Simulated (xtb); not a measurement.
C2H4AlNO: energy and gradient calculation

System: C2H4AlNO.
Method: GFN2-xTB (xtb 6.7.1).

The geometry was optimised with GFN2-xTB.

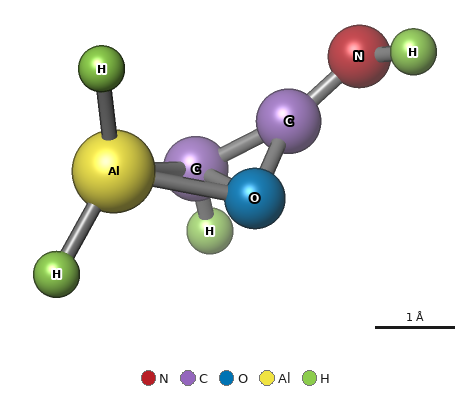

**Figure 1.** The input geometry (ball-and-stick view, seen at a tilt). Sticks mark near contacts.

**The input (struc.xyz)**
```
9
C2H4AlNO
N      0.89688000     2.00154000     0.14511000
C      0.65193000     0.82417000    -0.08853000
O      0.48190000    -0.37190000     0.59729000
C      0.35020000    -0.21449000    -0.99351000
Al    -1.14105000    -1.08526000     0.03286000
H      1.02269000     2.28088000     1.11178000
H      1.23325000    -0.65115000    -1.46644000
H     -1.09529000    -2.61323000     0.12365000
H     -2.31202000    -0.21687000     0.52069000
```

**File .CHRG**
```
0
```

**File .UHF**
```
0
```

Hardware: 1 thread of Intel Xeon (Granite Rapids), 64 GiB of memory available, shared host.

Command:
```bash
xtb --gfn 2 --grad --json -- struc.xyz > struc.out
```

**What the program printed**
```
* xtb version 6.7.1
   ID    Z sym.   atoms
    1    7 N      1
    2    6 C      2, 4
    3    8 O      3
    4   13 Al     5
    5    1 H      6-9

           -------------------------------------------------
          |                Calculation Setup                |
           -------------------------------------------------

          program call               : xtb --gfn 2 --grad --json -- struc.xyz
          coordinate file            : struc.xyz
          omp threads                :                     1

molecular fragmentation (1/2 indicates fragments):
111111112
# atoms in fragment 1/2:     8     1
 fragment masses (1/2) :       84.03        1.01
CMA distance (Bohr)    :   4.558
constraining FC (au)   :  0.0500

           -------------------------------------------------
          |                 G F N 2 - x T B                 |
           -------------------------------------------------

      * Hamiltonian:
        H0-scaling (s, p, d)           1.850000    2.230000    2.230000
        zeta-weighting                 0.500000
      * Dispersion:
        s8                             2.700000
        a1                             0.520000
        a2                             5.000000
        s9                             5.000000
      * Repulsion:
        kExp                           1.500000    1.000000
        rExp                           1.000000
      * Coulomb:
        alpha                          2.000000
        third order                    shell-resolved
        anisotropic                    true
        a3                             3.000000
        a5                             4.000000
        cn-shift                       1.200000
        cn-exp                         4.000000
        max-rad                        5.000000

          ...................................................
          :                      SETUP                      :
          :.................................................:
          :  # basis functions                  30          :
          :  # atomic orbitals                  29          :
          :  # shells                           15          :
          :  # electrons                        26          :
          :  max. iterations                   250          :
          :  Hamiltonian                  GFN2-xTB          :
          :  restarted?                      false          :
          :  GBSA solvation                  false          :
          :  PC potential                    false          :
          :  electronic temp.          300.0000000     K    :
          :  accuracy                    1.0000000          :
          :  -> integral cutoff          0.2500000E+02      :
          :  -> integral neglect         0.1000000E-07      :
          :  -> SCF convergence          0.1000000E-05 Eh   :
          :  -> wf. convergence          0.1000000E-03 e    :
          :  Broyden damping             0.4000000          :
          :  net charge                          0          :
          :  unpaired electrons                  0          :
          ...................................................

 iter      E             dE          RMSdq      gap      omega  full diag
   1    -14.4170316 -0.144170E+02  0.133E+01    3.55       0.0  T
   2    -14.4743497 -0.573181E-01  0.910E+00    4.62       1.0  T
   3    -14.4757775 -0.142779E-02  0.201E+00    4.04       1.0  T
   4    -14.4864075 -0.106300E-01  0.140E+00    4.07       1.0  T
   5    -14.4871380 -0.730486E-03  0.474E-01    4.26       1.0  T
   6    -14.4874678 -0.329880E-03  0.167E-01    4.27       1.0  T
   7    -14.4875030 -0.352058E-04  0.741E-02    4.29       1.0  T
   8    -14.4875053 -0.231066E-05  0.354E-02    4.30       1.0  T
   9    -14.4875070 -0.162631E-05  0.738E-03    4.29       4.5  T
  10    -14.4875072 -0.213398E-06  0.264E-03    4.29      12.6  T
  11    -14.4875072 -0.186492E-08  0.130E-03    4.29      25.6  T
  12    -14.4875072 -0.232887E-09  0.260E-04    4.29     128.0  T
  13    -14.4875072 -0.567013E-11  0.910E-05    4.29     366.3  T

   *** convergence criteria satisfied after 13 iterations ***

         #    Occupation            Energy/Eh            Energy/eV
      -------------------------------------------------------------
         1        2.0000           -0.7567074             -20.5911
       ...           ...                  ...                  ...
         7        2.0000           -0.5360260             -14.5860
         8        2.0000           -0.5071881             -13.8013
         9        2.0000           -0.4863580             -13.2345
        10        2.0000           -0.4716938             -12.8354
        11        2.0000           -0.4293052             -11.6820
        12        2.0000           -0.4227106             -11.5025
        13        2.0000           -0.4125758             -11.2268 (HOMO)
        14                         -0.2548457              -6.9347 (LUMO)
        15                         -0.2129046              -5.7934
        16                         -0.1936974              -5.2708
        17                         -0.1794733              -4.8837
        18                         -0.1533037              -4.1716
       ...                                ...                  ...
        29                          1.0202949              27.7636
      -------------------------------------------------------------
                  HL-Gap            0.1577301 Eh            4.2921 eV
             Fermi-level           -0.3337108 Eh           -9.0807 eV

 SCC (total)                   0 d,  0 h,  0 min,  0.004 sec
 SCC setup                      ...        0 min,  0.000 sec (  1.518%)
 Dispersion                     ...        0 min,  0.000 sec (  0.925%)
 classical contributions        ...        0 min,  0.000 sec (  0.295%)
 integral evaluation            ...        0 min,  0.001 sec ( 16.489%)
 iterations                     ...        0 min,  0.002 sec ( 49.764%)
 molecular gradient             ...        0 min,  0.001 sec ( 29.506%)
 printout                       ...        0 min,  0.000 sec (  1.303%)

         :::::::::::::::::::::::::::::::::::::::::::::::::::::
         ::                     SUMMARY                     ::
         :::::::::::::::::::::::::::::::::::::::::::::::::::::
         :: total energy             -14.329182999337 Eh    ::
         :: gradient norm              0.000632182138 Eh/a0 ::
         :: HOMO-LUMO gap              4.292053768184 eV    ::
         ::.................................................::
         :: SCC energy               -14.487505481338 Eh    ::
         :: -> isotropic ES            0.051853610280 Eh    ::
         :: -> anisotropic ES          0.001165959522 Eh    ::
         :: -> anisotropic XC          0.004543321005 Eh    ::
         :: -> dispersion             -0.004992690934 Eh    ::
         :: repulsion energy           0.158322482001 Eh    ::
         :: add. restraining           0.000000000000 Eh    ::
         :: total charge              -0.000000000000 e     ::
         :::::::::::::::::::::::::::::::::::::::::::::::::::::

           -------------------------------------------------
          |                Property Printout                |
           -------------------------------------------------

    * Orbital Energies and Occupations

         #    Occupation            Energy/Eh            Energy/eV
      -------------------------------------------------------------
         1        2.0000           -0.7567074             -20.5911
         2        2.0000           -0.6846882             -18.6313
         3        2.0000           -0.6599499             -17.9581
         4        2.0000           -0.6133213             -16.6893
         5        2.0000           -0.5957369             -16.2108
         6        2.0000           -0.5688431             -15.4790
         7        2.0000           -0.5360260             -14.5860
         8        2.0000           -0.5071881             -13.8013
         9        2.0000           -0.4863580             -13.2345
        10        2.0000           -0.4716938             -12.8354
        11        2.0000           -0.4293052             -11.6820
        12        2.0000           -0.4227106             -11.5025
        13        2.0000           -0.4125758             -11.2268 (HOMO)
        14                         -0.2548457              -6.9347 (LUMO)
        15                         -0.2129046              -5.7934
        16                         -0.1936974              -5.2708
        17                         -0.1794733              -4.8837
        18                         -0.1533037              -4.1716
        19                         -0.1280807              -3.4853
        20                         -0.0823303              -2.2403
        21                          0.0209631               0.5704
        22                          0.0987018               2.6858
        23                          0.1499217               4.0796
        24                          0.2586851               7.0392
       ...                                ...                  ...
        29                          1.0202949              27.7636
      -------------------------------------------------------------
                  HL-Gap            0.1577301 Eh            4.2921 eV
             Fermi-level           -0.3337108 Eh           -9.0807 eV

     #   Z          covCN         q      C6AA      α(0)
     1   7 N        1.771    -0.306    28.743     7.939
     2   6 C        3.008     0.272    22.404     7.764
     3   8 O        2.358    -0.287    18.728     5.845
     4   6 C        3.520    -0.070    23.272     7.112
     5  13 Al       3.592     0.412    92.403    19.588
     6   1 H        0.860     0.185     1.183     1.704
     7   1 H        0.924     0.088     1.902     2.157
     8   1 H        0.884    -0.150     7.695     4.342
     9   1 H        0.883    -0.145     7.464     4.276

 Mol. C6AA /au·bohr⁶  :       1322.405643
 Mol. C8AA /au·bohr⁸  :      46003.878305
 Mol. α(0) /au        :         60.726835

Wiberg/Mayer (AO) data.
largest (>0.10) Wiberg bond orders for each atom

 ---------------------------------------------------------------------------
     #   Z sym  total        # sym  WBO       # sym  WBO       # sym  WBO
 ---------------------------------------------------------------------------
     1   7 N    3.101 --     2 C    1.922     6 H    0.921     3 O    0.116
     2   6 C    3.911 --     1 N    1.922     4 C    1.046     3 O    0.890
     3   8 O    2.370 --     2 C    0.890     4 C    0.724     5 Al   0.602
                             1 N    0.116
     4   6 C    3.542 --     2 C    1.046     7 H    0.924     3 O    0.724
                             5 Al   0.713
     5  13 Al   3.217 --     9 H    0.893     8 H    0.888     4 C    0.713
                             3 O    0.602
     6   1 H    0.966 --     1 N    0.921
     7   1 H    0.992 --     4 C    0.924
     8   1 H    0.978 --     5 Al   0.888
     9   1 H    0.979 --     5 Al   0.893
 ---------------------------------------------------------------------------

Topologies differ in total number of bonds
Writing topology from bond orders to xtbtopo.mol

molecular dipole:
                 x           y           z       tot (Debye)
 q only:        0.126       0.140      -0.327
   full:        0.376      -0.172       0.150       1.117
molecular quadrupole (traceless):
                xx          xy          yy          xz          yz          zz
 q only:       -0.300       0.136      -2.061       0.632       2.914       2.361
  q+dip:        1.273      -1.595      -3.268       0.266       5.553       1.995
   full:        1.589      -0.120      -6.051       2.232       5.085       4.463

           -------------------------------------------------
          | TOTAL ENERGY              -14.329182999337 Eh   |
          | GRADIENT NORM               0.000632182138 Eh/α |
          | HOMO-LUMO GAP               4.292053768184 eV   |
           -------------------------------------------------

------------------------------------------------------------------------
------------------------------------------------------------------------
 total:
 *  cpu-time:     0 d,  0 h,  0 min,  0.010 sec
 * ratio c/w:     1.000 speedup
 SCF:
 *  cpu-time:     0 d,  0 h,  0 min,  0.004 sec
 * ratio c/w:     1.000 speedup
```

**Standard error**
```
normal termination of xtb
```

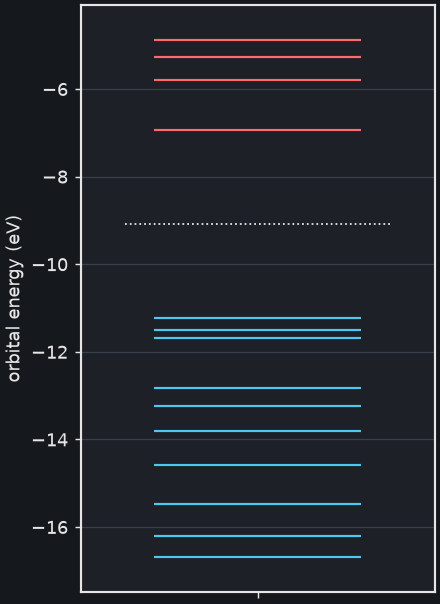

**Figure 2.** Orbital energies near the frontier; the dotted line parts filled from empty levels, and levels within 0.02 eV of each other stand side by side. Highest filled −11.23 eV, lowest empty −6.93 eV, 4.30 eV apart.

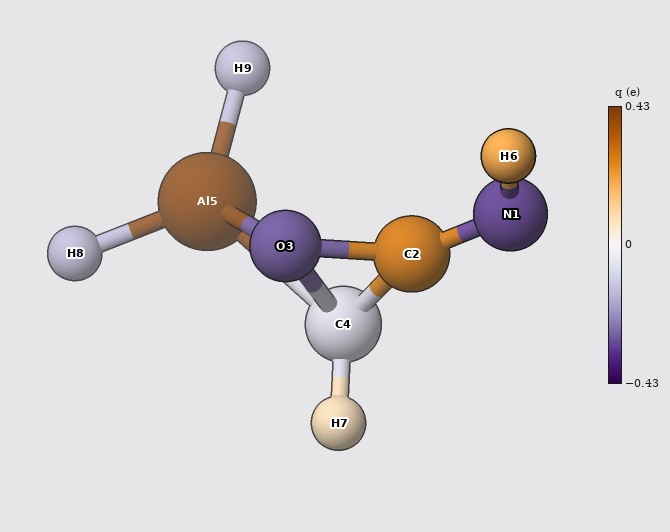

**Figure 3.** Mulliken charges, as the colour of each atom (ball-and-stick view, seen at a tilt; atoms are numbered from 1 in the order of the input). By element: N −0.31, C −0.07 to +0.27, O −0.29, Al +0.41 and H −0.15 to +0.19 e.

**Summary**

- outcome: converged
- electrons treated: 26
- total energy: −14.329183 hartree
- dispersion energy: −0.004993 hartree
- basis functions: 30
- largest force: 0.017 eV/Å
- HOMO: −11.23 eV
- LUMO: −6.93 eV
- dipole moment: 1.12 D
- peak memory: 0.068 GiB
